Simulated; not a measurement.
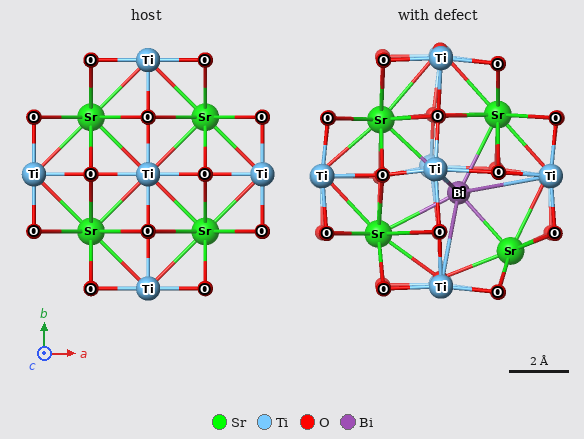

Left: perfect SrTiO3. Right: the same region with one point defect, after relaxing the atoms in a supercell of 40 sites. A ball-and-stick model of the atoms within 5.4 Å of one point, in a slice 5.0 Å thick across the line of sight, seen along the c axis.

Computed with an electronic-structure code, DFT, PBEsol, PAW, plane waves. Settings: plane-wave cutoff 420 eV; k-point mesh 1 × 1 × 1; mesh shifted by (0.25, 0.25, 0.25); collinear spin. Fermi-Dirac smearing of 0.01 eV. The axes drawn are those of the host's conventional cell.

> Which defect is it?

An oxygen atom is replaced by bismuth.

The charge state of the cell is 0.

> What does the relaxation do around it?

In the host the O atom has 2 Ti at 1.95 Å; the Bi atom ends with 2 Ti at 2.43 to 2.48 Å, 4 O at 2.55 to 2.83 Å, 1 Sr at 2.66 Å. Of the host's atoms, a strontium atom moves furthest from its site, by 0.79 Å. The Bi atom itself moves 0.88 Å from where it was put. The cell's net moment is 1.00 μB.

Limits of the set-up: the periodic images lie only 7.8 Å apart, so the values are limited by the cell's size.

Timing: a run of the PBEsol relaxation behind this (40 atoms in its input) took 3.6 min of wall time on 7 threads of Arm Neoverse V2. Launch command: `dft run in.yaml --threads 7 --pin off --max-ram 13300MiB --runs-dir r --events-out ev --progress --plain`. The machine was shared, so the time is rough. The program was a development build.
